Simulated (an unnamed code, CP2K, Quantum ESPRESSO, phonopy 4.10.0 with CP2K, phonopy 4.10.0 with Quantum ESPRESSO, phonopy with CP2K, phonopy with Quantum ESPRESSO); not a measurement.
## WS2 (P-3m1): what a setting does to phonons from forces

Aim: how the phonons of WS2 (P-3m1) from displaced cells move with one setting.

Calculated with Quantum ESPRESSO 7.5; DFT LDA, scalar-relativistic, plane waves, JTH PAW pseudopotentials (first level).

## (1) The starting structure

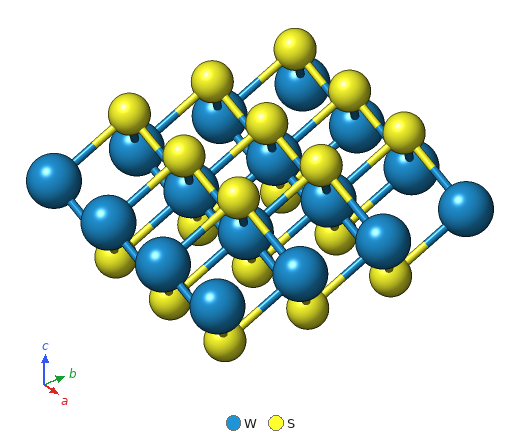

Start, viewed slightly off an axis; tungsten blue, sulfur yellow. 3×3×1 cells are drawn. Some periodic images of atoms are drawn too.

The cell holds 3 atoms: 1 W and 2 S. Cell: a = 3.170 Å, b = 3.170 Å, c = 20.000 Å, α = 90.0°, β = 90.0°, γ = 120.0°. Vacuum lies along c.

## (2) A probe with smearing

A cheap run with smearing and empty bands tells whether the crystal has a gap, which sets the smearing width and the k meshes later on.

This step: DFT LDA, scalar-relativistic, plane waves, PAW; PAW set soft_1 (unnamed code).

input.yaml reads:

```yaml
crystal:
  lattice:
    - [3.17, 0.0, 0.0]
    - [-1.585, 2.7453, 0.0]
    - [0.0, 0.0, 20.0]
  atoms:
    - { symbol: W, position: [0.0, 0.0, 0.5] }
    - { symbol: S, position: [0.333333, 0.666667, 0.5713] }
    - { symbol: S, position: [0.666667, 0.333333, 0.4287] }
kpoints:
  mp_grid: { grid: [6, 6, 1] }
hamiltonian:
  xc: lda
  pseudopotentials: { kind: paw, paw: { folder: soft_1 }, xc_functional: pbe }
scf:
  occupations: { method: gaussian, width: 0.1 }
output:
  forces: true
  stress: true
  eigenvalues: true
```

Started as:

```console
dft run input.yaml --threads 4 --pin off --max-ram 9216MiB --backend cpu --events-out ev --progress --plain --runs-dir out
```

Numbers of over 12 decimals in the logs are rounded to 6 here.

The log of the run:

```text
Warning: the atoms were moved onto the symmetric positions of the space group found under crystal.symmetry.tolerance 1.0e-5 (fractional; no operation is sought that the atoms, as they stand in a round, miss by more than twice it, and no atom is moved by as much as it), and the run uses the moved positions. Before a round's move an operation carried an atom to 3.17e-6 Å from where it should land, the largest such dist [...]
Engine: dft, aarch64-unknown-linux-gnu
Pseudopotentials: kind: paw
Pseudopotential: W, paw, valence charge 14, recommended cutoff 420 eV (normal), soft_1/W.paw
Pseudopotential: S, paw, valence charge 6, recommended cutoff 420 eV (normal), soft_1/S.paw
Functional definition: SPW92
  exchange = slater_x
  correlation = pw_c
Crystal: 3 atoms, lattice volume = 174.052 Å³
Basis set: ecut = 420 eV, 3391 PW (Γ)
Bands: 17, of which v1, the nominal top of the filled ones, is band 13 counted from 1 (12 counted from 0)
[...]
E_core_change = 0.589645  (= ΣΔE_core)
  E_smearing   = -0.000000  (= −TS)
  E_closure    = -0.000000  (closes the sum)
  Σ components = -11871.207537   (vs F -11871.207537, Δ=0.00e0)
--- Forces (eV/Å), atoms counted from 1 ---
  atom   1  W      0.00000000     0.00000000     0.00000000
  atom   2  S      0.00000000     0.00000000     2.61481533
  atom   3  S     -0.00000000    -0.00000000    -2.61481533
  max |Σ_I F_I| component: 4.44e-16 eV/Å
--- Stress (GPa, compression-positive) ---
        3.401852       0.000000      -0.000000
        0.000000       3.401852      -0.000000
        0.000000      -0.000000       6.863063
  P = ⅓ Tr σ = 4.5556 GPa (45.556 kbar)
--- Band table (eV; the first three rows and the last of 7) ---
  k-point 0: bands = [... 9 lower, -3.1038, -1.1878, -1.1878, -0.6955, -0.6955, -0.3762, 4.2169, 4.2169]
  k-point 1: bands = [... 9 lower, -3.6073, -2.4060, -2.3273, -1.0155, 0.6232, 0.6461, 3.0906, 4.0003]
  k-point 2: bands = [... 9 lower, -4.8853, -2.8678, -2.5575, -1.7885, 1.2061, 1.5365, 4.0989, 4.3550]
  k-point 6: bands = [... 9 lower, -4.2504, -4.2504, -4.0261, 0.3273, 1.0343, 1.0343, 4.0001, 4.0001]
[key lines of the parts left out:]
SCF converged after 8 iterations
Free energy (F): -11871.207537 eV
Fermi energy:    -0.062988 eV
```

The job ended after 0.64 s (4 threads of Arm Neoverse V1, shared host; peak memory 0.34 GiB).

Numbers from this step:

| Item | Value |
| --- | --- |
| gap on the k-mesh | 0 eV |
| area per atom | 2.901 Å² |

No gap opens on this mesh, so smearing is kept.

## (3) Relaxing the cell, Quantum ESPRESSO LDA

A level has its own equilibrium cell, which is sought here; levels that aren't relaxed below take the first one's cell. Plane waves with JTH PAW potentials: the basis doesn't move with the atoms and converges with the cutoff.

This step: DFT LDA, scalar-relativistic, plane waves, JTH PAW pseudopotentials (Quantum ESPRESSO 7.5).

relax.py reads:

```python
import os
import numpy as np
from ase.io import read, write
from ase.calculators.espresso import Espresso, EspressoProfile
from ase.constraints import FixSymmetry
from ase.optimize import BFGS
from ase.filters import FrechetCellFilter

def calculator(label):
    return Espresso(profile=EspressoProfile(command='mpirun -n 4 pw.x -nk 4', pseudo_dir=os.path.abspath('pseudo')), directory=label,
                    pseudopotentials={'W': 'W.upf', 'S': 'S.upf'}, kpts=(15, 15, 1),
                    input_data=dict(ecutwfc=54.0, ecutrho=270.0, occupations='smearing', smearing='fd', degauss=0.00735, conv_thr=1e-10,
                                    mixing_beta=0.7, electron_maxstep=200, tprnfor=True, tstress=True, disk_io='none'))

atoms = read('POSCAR')
atoms.set_constraint(FixSymmetry(atoms, symprec=1e-3))
atoms.calc = calculator('relax')
opt = BFGS(FrechetCellFilter(atoms, mask=[1, 1, 0, 0, 0, 1]), trajectory='relax.traj')
if not opt.run(fmax=0.002, steps=80):
    raise RuntimeError('relaxation not converged')
print('cell', atoms.cell.cellpar().round(4), 'volume per atom', round(atoms.get_volume() / len(atoms), 4))
```

POSCAR reads:

```
W  S 
 1.0000000000000000
     3.1699999999999999    0.0000000000000000    0.0000000000000000
    -1.5850000000000000    2.7452999999999999    0.0000000000000000
     0.0000000000000000    0.0000000000000000   20.0000000000000000
 W   S  
   1   2
Direct
  0.0000000000000000  0.0000000000000000  0.5000000000000000
  0.3333329999999999  0.6666669999999999  0.5713000000000000
  0.6666669999999999  0.3333330000000000  0.4287000000000000
```

Started as:

```console
python relax.py
```

The log of the run:

```text
[banners, grids, parts of the stress and lines that vanish by symmetry left out]
[clock times left out]
Step          Energy          fmax
BFGS:    0   -11826.627148        2.523136
BFGS:    1   -11826.807929        1.556157
BFGS:    2   -11826.914059        0.358683
BFGS:    3   -11826.922473        0.406723
[...]
BFGS:    8   -11826.968106        0.004176
BFGS:    9   -11826.968112        0.000824
cell [  3.1162   3.1162  20.      90.      90.     120.    ] volume per atom 56.0634
```

The steps of the relaxation:

```tsv
step	energy less that of the first step (eV)	largest force (eV/Å)	volume (Å³)
1	0.0000	2.5231	174.05
2	-0.1808	1.5562	176.22
3	-0.2869	0.3587	178.52
4	-0.2953	0.1658	178.24
5	-0.3098	0.0841	176.54
6	-0.3261	0.2428	173.19
7	-0.3376	0.2099	169.46
8	-0.3407	0.0681	168.09
9	-0.3410	0.0042	168.14
10	-0.3410	0.0002	168.19
```

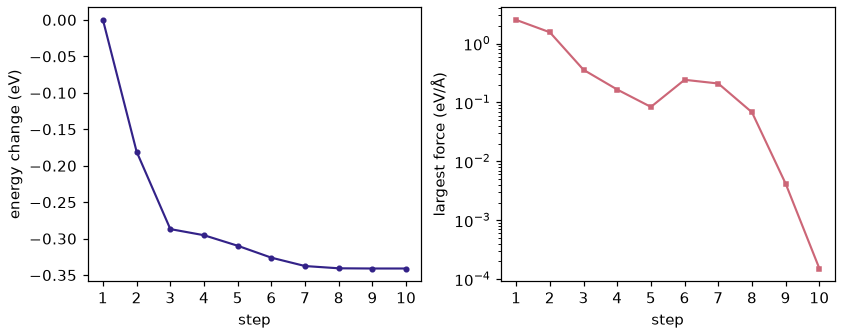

Energy and largest force along the relaxation.

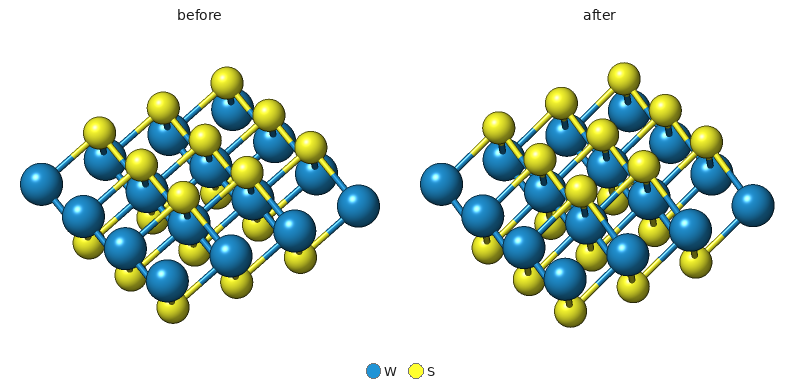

The structure before and after the relaxation, drawn at the same scale.

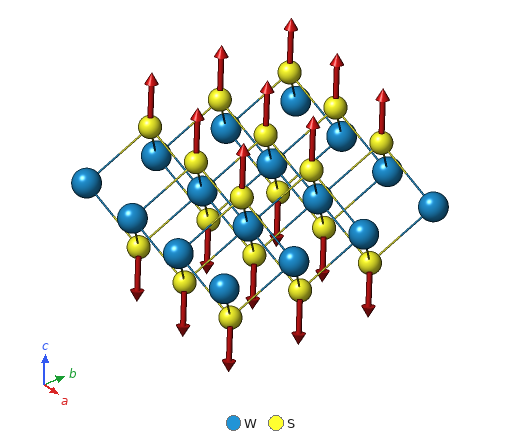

Displacements in the relaxation, exaggerated, measured against the changing cell; the longest in the cell stands for 0.16 Å. 3×3×1 cells are drawn. Some periodic images of atoms are drawn too.

```tsv
cell as run	before	after	change
a (Å)	3.170	3.116	-1.7 %
b (Å)	3.170	3.116	-1.7 %
```

The atoms that moved most (Å, along periodic axes as changes of fractional coordinates times the final cell, across vacuum about the mean position):

```tsv
atom	dx	dy	dz	length
S3	0.000	0.000	-0.165	0.165
S2	0.000	0.000	0.165	0.165
```

Final coordinates:

```cif
data_structure
_symmetry_space_group_name_H-M 'P 1'
_symmetry_Int_Tables_number 1
_cell_length_a 3.1162
_cell_length_b 3.1162
_cell_length_c 20.0000
_cell_angle_alpha 90.000
_cell_angle_beta 90.000
_cell_angle_gamma 120.000
_cell_volume 168.19
loop_
_atom_site_label
_atom_site_type_symbol
_atom_site_fract_x
_atom_site_fract_y
_atom_site_fract_z
_atom_site_occupancy
W1 W 0.00000 0.00000 0.50000 1
S2 S 0.33333 0.66667 0.57954 1
S3 S 0.66667 0.33333 0.42046 1
```

Numbers from this step:

```yaml
area_per_atom: 2.803 Å²
```

The cutoff is raised for this step, since the stress converges more slowly than the forces and a low one would shrink the cell.

## (4) Displaced cells, Quantum ESPRESSO LDA (own cell)

At the zone centre all cells move alike, so single atoms of the unit cell are moved, by 0.02 Å along the few directions that symmetry leaves unlike. A plane-wave run of another program serves as the yardstick of the series.

forces.py reads:

```python
import os
import numpy as np
from ase.io import read, write
from ase.calculators.espresso import Espresso, EspressoProfile
from glob import glob

def calculator(label):
    return Espresso(profile=EspressoProfile(command='mpirun -n 4 pw.x -nk 4', pseudo_dir=os.path.abspath('pseudo')), directory=label,
                    pseudopotentials={'W': 'W.upf', 'S': 'S.upf'}, kpts=(15, 15, 1),
                    input_data=dict(ecutwfc=40.0, ecutrho=200.0, occupations='smearing', smearing='fd', degauss=0.00735, conv_thr=1e-10,
                                    mixing_beta=0.7, electron_maxstep=200, tprnfor=True, tstress=False, disk_io='none'))

forces = []
for name in sorted(glob('POSCAR-*')):
    atoms = read(name, format='vasp')
    atoms.calc = calculator(name.replace('POSCAR', 'disp'))
    forces.append(atoms.get_forces())
    print(name, 'energy', round(atoms.get_potential_energy(), 6), 'eV  largest force', round(float(abs(forces[-1]).max()), 5), 'eV/A', flush=True)
np.save('forces.npy', np.array(forces))
```

POSCAR reads:

```
W  S 
 1.0000000000000000
     3.1161633114657445    0.0000000000000000    0.0000000000000000
    -1.5580816307328720    2.6986766045041319    0.0000000000000000
     0.0000000000000000    0.0000000000000000   20.0000000000000000
 W   S  
   1   2
Direct
  0.0000000000000000  0.0000000000000000  0.5000000000000000
  0.3333333333333333  0.6666666666666666  0.5795376000000000
  0.6666666666666666  0.3333333333333333  0.4204624000000000
```

displace.py reads:

```python
import phonopy
from phonopy.interface.calculator import read_crystal_structure, write_supercells_with_displacements

cell, info = read_crystal_structure('POSCAR', interface_mode='vasp')
ph = phonopy.Phonopy(cell, supercell_matrix=[1, 1, 1], primitive_matrix='P')
ph.generate_displacements(distance=0.02, is_diagonal=False)
write_supercells_with_displacements('vasp', ph.supercell, ph.supercells_with_displacements)
ph.save('phonopy_disp.yaml')
print(len(ph.supercells_with_displacements), 'displaced supercells of', len(ph.supercell), 'atoms')
```

Started as:

```console
python displace.py
python forces.py
```

The log of the run:

```text
POSCAR-001 energy -11826.939897 eV  largest force 0.18958 eV/A
POSCAR-002 energy -11826.93653 eV  largest force 0.52584 eV/A
POSCAR-003 energy -11826.940392 eV  largest force 0.13893 eV/A
POSCAR-004 energy -11826.938916 eV  largest force 0.28949 eV/A
POSCAR-005 energy -11826.938629 eV  largest force 0.31246 eV/A
```

Hardware: 4 MPI ranks.

The largest force components lie between 0.14 and 0.53 eV/Å. The forces are taken at 40 Ry, well under the cutoff of the relaxation, so they carry a larger basis error.

## (5) From forces to phonons, Quantum ESPRESSO LDA (own cell)

Forces over shifts give the constants, symmetry fills in the rest, and the drift of the forces is removed so that the acoustic modes vanish at Γ.

phonons.py reads:

```python
import numpy as np
import phonopy

ph = phonopy.load('phonopy_disp.yaml', produce_fc=False, is_nac=False)
f = np.load('forces.npy')
ph.forces = f - f.mean(axis=1, keepdims=True)
ph.produce_force_constants()
ph.symmetrize_force_constants()
ph.run_qpoints([[0, 0, 0]])
print('THz', np.round(ph.qpoints.frequencies[0], 3))
ph.set_irreps([0, 0, 0], degeneracy_tolerance=0.05)
ph.show_irreps()
```

Started as:

```console
python phonons.py
```

The log of the run:

```text
THz [-0.     0.     0.     6.975  6.975  8.363  8.363 11.358 11.63 ]

-------------------------------
  Irreducible representations
-------------------------------
q-point: [0. 0. 0.]
Point group: -3m
Point group at q-point: -3m

Original rotation matrices:

     1         2         3         4         5         6
 --------  --------  --------  --------  --------  --------
  1  0  0  -1  0  0   0 -1  0   0  1  0  -1  1  0   1 -1  0
  0  1  0   0 -1  0   1 -1  0  -1  1  0  -1  0  0   1  0  0
  0  0  1   0  0 -1   0  0  1   0  0 -1   0  0  1   0  0 -1

     7         8         9        10        11        12
 --------  --------  --------  --------  --------  --------
  0  1  0   0 -1  0   1 -1  0  -1  1  0  -1  0  0   1  0  0
  1  0  0  -1  0  0   0 -1  0   0  1  0  -1  1  0   1 -1  0
  0  0 -1   0  0  1   0  0 -1   0  0  1   0  0 -1   0  0  1

Transformation matrix:

 1.000 -0.000  0.000
 0.000  1.000  0.000
 0.000  0.000  1.000

Rotation matrices after transformation matrix:

     E         i        C3        S6        C3        S6
 --------  --------  --------  --------  --------  --------
  1  0  0  -1  0  0   0 -1  0   0  1  0  -1  1  0   1 -1  0
  0  1  0   0 -1  0   1 -1  0  -1  1  0  -1  0  0   1  0  0
  0  0  1   0  0 -1   0  0  1   0  0 -1   0  0  1   0  0 -1

    C2'       sgd       C2'       sgd       C2'       sgd
 --------  --------  --------  --------  --------  --------
  0  1  0   0 -1  0   1 -1  0  -1  1  0  -1  0  0   1  0  0
  1  0  0  -1  0  0   0 -1  0   0  1  0  -1  1  0   1 -1  0
  0  0 -1   0  0  1   0  0 -1   0  0  1   0  0 -1   0  0  1

Character table:

  1 (  -0.000): Not found. Try adjusting tolerance value in IRREPS.
    ( 3,   0.0) ( 3, 180.0) ( 0,   0.0) ( 0,   0.0) ( 0,   0.0) ( 0,   0.0)
    ( 1, 180.0) ( 1,   0.0) ( 1, 180.0) ( 1,   0.0) ( 1, 180.0) ( 1,   0.0)

  4 (   6.975): Eu
    ( 2,   0.0) ( 2, 180.0) ( 1, 180.0) ( 1,   0.0) ( 1, 180.0) ( 1,   0.0)
    ( 0,   0.0) ( 0,   0.0) ( 0,   0.0) ( 0,   0.0) ( 0,   0.0) ( 0,   0.0)

  6 (   8.363): Eg
    ( 2,   0.0) ( 2,   0.0) ( 1, 180.0) ( 1, 180.0) ( 1, 180.0) ( 1, 180.0)
    ( 0,   0.0) ( 0,   0.0) ( 0,   0.0) ( 0,   0.0) ( 0,   0.0) ( 0,   0.0)

  8 (  11.358): A1g
    ( 1,   0.0) ( 1,   0.0) ( 1,   0.0) ( 1,   0.0) ( 1,   0.0) ( 1,   0.0)
    ( 1,   0.0) ( 1,   0.0) ( 1,   0.0) ( 1,   0.0) ( 1,   0.0) ( 1,   0.0)

  9 (  11.630): A2u
    ( 1,   0.0) ( 1, 180.0) ( 1,   0.0) ( 1, 180.0) ( 1,   0.0) ( 1, 180.0)
    ( 1, 180.0) ( 1,   0.0) ( 1, 180.0) ( 1,   0.0) ( 1, 180.0) ( 1,   0.0)
```

Numbers from this step:

```
highest optical zone-centre mode (no LO-TO term) : 387.9 cm⁻¹
lowest optical zone-centre mode                  : 232.7 cm⁻¹
```

No LO-TO term; unit eigenvectors of the mass-weighted matrix. The modes at Γ (shares of kinetic energy by element, %):

```tsv
mode	frequency (cm⁻¹)	W %	S %
1	0.0	74	26
2	0.0	74	26
3	0.0	74	26
4	232.7	26	74
5	232.7	26	74
6	278.9	0	100
7	278.9	0	100
8	378.9	0	100
9	387.9	26	74
```

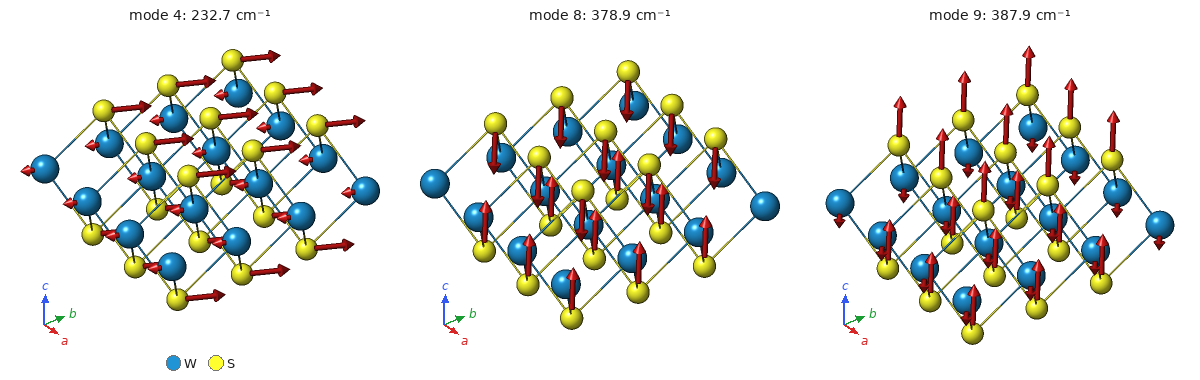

Displacement patterns of modes 4, 8 and 9 at Γ; arrows are exaggerated. 3×3×1 cells are drawn. Some periodic images of atoms are drawn too.

The lowest optical mode at Γ lies at 233 cm⁻¹.

## (6) Displaced cells, shift 0.02 Å

A small shift can drown in the noise of the forces and a large one picks up anharmonic terms, so the shift is scanned. Gaussian orbitals (DZVP-MOLOPT-SR-GTH) carry the states and a plane-wave grid the density; both limit the forces.

This step: DFT LDA, Gaussian and plane waves, DZVP-MOLOPT-SR-GTH basis, GTH pseudopotentials (CP2K 2026.2).

forces.py reads:

```python
import os
import numpy as np
from ase.io import read, write
from ase.units import Rydberg
from ase.calculators.cp2k import CP2K
from glob import glob

INP = '''&FORCE_EVAL
 &DFT
  &XC
   &XC_FUNCTIONAL PADE
   &END
  &END
  &MGRID
   REL_CUTOFF 60
  &END
  &QS
   EPS_DEFAULT 1E-12
  &END
  &KPOINTS
   SCHEME MONKHORST-PACK 15 15 1
   GAMMA_CENTERED T
  &END
  &SCF
   EPS_SCF 2E-8
   SCF_GUESS ATOMIC
   ADDED_MOS 8
   &DIAGONALIZATION
   &END
   &MIXING
    METHOD BROYDEN_MIXING
    ALPHA 0.2
    NBUFFER 10
   &END
   &SMEAR
    METHOD FERMI_DIRAC
    ELECTRONIC_TEMPERATURE 1160
   &END
  &END
 &END
&END'''

def calculator(label):
    return CP2K(command='mpirun -n 4 cp2k.psmp -s', label=label, xc=None, basis_set='DZVP-MOLOPT-SR-GTH', basis_set_file='BASIS_MOLOPT',
                potential_file='GTH_POTENTIALS', pseudo_potential='GTH-PADE', cutoff=800 * Rydberg, max_scf=200,
                stress_tensor=False, print_level='MEDIUM', inp=INP)

forces = []
for name in sorted(glob('POSCAR-*')):
    atoms = read(name, format='vasp')
    atoms.calc = calculator(name.replace('POSCAR', 'disp'))
    forces.append(atoms.get_forces())
    print(name, 'energy', round(atoms.get_potential_energy(), 6), 'eV  largest force', round(float(abs(forces[-1]).max()), 5), 'eV/A', flush=True)
    atoms.calc.close()
np.save('forces.npy', np.array(forces))
```

POSCAR is that of step 4.

displace.py is that of step 4.

Started as:

```console
python displace.py
python forces.py
```

The log of the run:

```text
POSCAR-001 energy -2416.551302 eV  largest force 0.26564 eV/A
POSCAR-002 energy -2416.548413 eV  largest force 0.4883 eV/A
POSCAR-003 energy -2416.55164 eV  largest force 0.26806 eV/A
POSCAR-004 energy -2416.545037 eV  largest force 0.5203 eV/A
POSCAR-005 energy -2416.555662 eV  largest force 0.23484 eV/A
```

The largest force components lie between 0.23 and 0.52 eV/Å.

## (7) From forces to phonons, shift 0.02 Å

phonons.py is that of step 5.

Started as:

```console
python phonons.py
```

The log of the run:

```text
THz [-0.    -0.     0.     6.481  6.481  8.213  8.213 10.519 10.774]

-------------------------------
  Irreducible representations
-------------------------------
q-point: [0. 0. 0.]
Point group: -3m
Point group at q-point: -3m

Original rotation matrices:

     1         2         3         4         5         6
 --------  --------  --------  --------  --------  --------
  1  0  0  -1  0  0   0 -1  0   0  1  0  -1  1  0   1 -1  0
  0  1  0   0 -1  0   1 -1  0  -1  1  0  -1  0  0   1  0  0
  0  0  1   0  0 -1   0  0  1   0  0 -1   0  0  1   0  0 -1

     7         8         9        10        11        12
 --------  --------  --------  --------  --------  --------
[...]
Transformation matrix:

 1.000 -0.000  0.000
 0.000  1.000  0.000
 0.000  0.000  1.000

Rotation matrices after transformation matrix:

     E         i        C3        S6        C3        S6
 --------  --------  --------  --------  --------  --------
[...]
C2'       sgd       C2'       sgd       C2'       sgd
 --------  --------  --------  --------  --------  --------
[...]
1  0  0  -1  0  0   0 -1  0   0  1  0  -1  1  0   1 -1  0
  0  0 -1   0  0  1   0  0 -1   0  0  1   0  0 -1   0  0  1

Character table:

  1 (  -0.000): Not found. Try adjusting tolerance value in IRREPS.
    ( 3,   0.0) ( 3, 180.0) ( 0,   0.0) ( 0,   0.0) ( 0,   0.0) ( 0,   0.0)
    ( 1, 180.0) ( 1,   0.0) ( 1, 180.0) ( 1,   0.0) ( 1, 180.0) ( 1,   0.0)

  4 (   6.481): Eu
    ( 2,   0.0) ( 2, 180.0) ( 1, 180.0) ( 1,   0.0) ( 1, 180.0) ( 1,   0.0)
[...]
6 (   8.213): Eg
[...]
8 (  10.519): A1g
[...]
9 (  10.774): A2u
    ( 1,   0.0) ( 1, 180.0) ( 1,   0.0) ( 1, 180.0) ( 1,   0.0) ( 1, 180.0)
    ( 1, 180.0) ( 1,   0.0) ( 1, 180.0) ( 1,   0.0) ( 1, 180.0) ( 1,   0.0)
```

The highest optical mode goes from 388 cm⁻¹ in the first run to 359 cm⁻¹ in the same cell.

## (8) The two compared: Quantum ESPRESSO LDA JTH PAW 40 (own cell) and CP2K LDA DZVP-MOLOPT-SR-GTH 800, shift 0.02 A

Modes are matched by rank at each shared wavevector, so modes of unlike symmetry can be paired where their order differs.

Numbers from this step:

```
root-mean-square difference : 19.11 cm⁻¹
largest difference          : 28.52 cm⁻¹
```

Mode numbers are those of the first run; the acoustic modes at Γ are left out. Frequencies side by side, by row:

```tsv
q (reciprocal lattice)	mode	Quantum ESPRESSO LDA JTH PAW 40 (own cell) (cm⁻¹)	CP2K LDA DZVP-MOLOPT-SR-GTH 800, shift 0.02 A (cm⁻¹)
0 0 0	4	232.7	216.2
0 0 0	5	232.7	216.2
0 0 0	6	278.9	273.9
0 0 0	7	278.9	273.9
0 0 0	8	378.9	350.9
0 0 0	9	387.9	359.4
```

The largest difference on the solved modes is 28.5 cm⁻¹, 7.4 % of the first level's highest frequency, between 388 and 359 cm⁻¹ as paired by rank.

## (9) Displaced cells, shift 0.001 Å

forces.py is that of step 6.

POSCAR is that of step 6.

Edit displace.py of step 6 so:

```diff
@@ -5,3 +5,3 @@
 ph = phonopy.Phonopy(cell, supercell_matrix=[1, 1, 1], primitive_matrix='P')
-ph.generate_displacements(distance=0.02, is_diagonal=False)
+ph.generate_displacements(distance=0.001, is_diagonal=False)
 write_supercells_with_displacements('vasp', ph.supercell, ph.supercells_with_displacements)
```

Started as:

```console
python displace.py
python forces.py
```

The log of the run:

```text
POSCAR-001 energy -2416.552926 eV  largest force 0.26732 eV/A
POSCAR-002 energy -2416.552919 eV  largest force 0.27861 eV/A
POSCAR-003 energy -2416.552927 eV  largest force 0.26733 eV/A
POSCAR-004 energy -2416.552656 eV  largest force 0.28022 eV/A
POSCAR-005 energy -2416.553191 eV  largest force 0.26572 eV/A
```

The largest force components lie between 0.27 and 0.28 eV/Å.

[end of part 1 of 3]

[Host names and launcher messages were left out of these logs when they were recorded.]

[Logs are printed without paths, hosts, clocks, repeated set-up lines and the standing remarks that a program may print on its own settings, such as how far it seeks lower states.]

[Hosts, paths, dates, database ids (printed as entryN), source tags and the programs' standing remarks are cut or masked in the printed files.]
